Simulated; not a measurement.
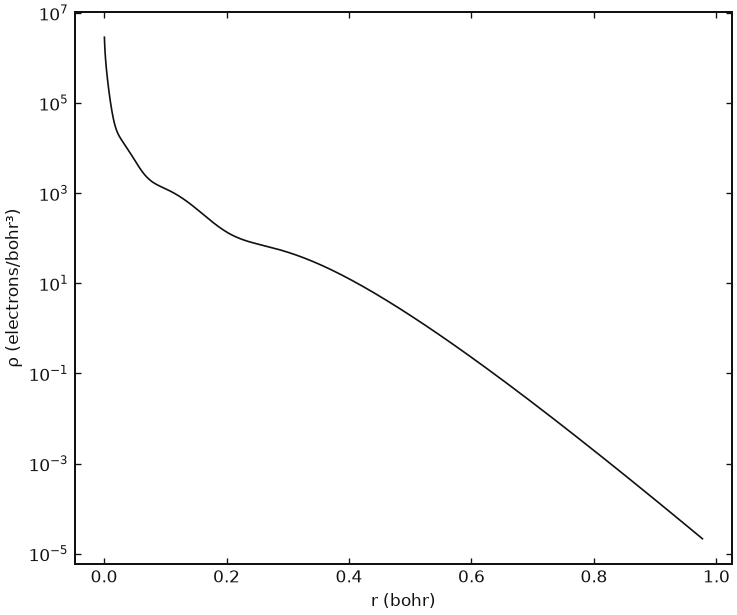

System: Np⁵⁴⁺ (Z = 93, 39 electrons), configuration [Kr] 4d3 (open shells shared over both j by 2j + 1). All numbers are computed, not measured: Dirac Kohn-Sham, PBE, spin-unpolarised, spherical densities, finite nucleus (the in-house radial solver).

The plot shows the electron density ρ(r) on a logarithmic scale.

**Describe it and give its main numbers.**

The density falls from 2.9×10⁶ electrons/bohr³ at the inner end (r = 0.00054 bohr) to 0.001 at r = 0.827 bohr, a common measure of the size of an atom or ion. The steps in the slope mark the shells; the radial density has its minima at 0.018 and 0.074 bohr.

Cost: the run behind this took 0.09 s on one thread (processor not recorded).
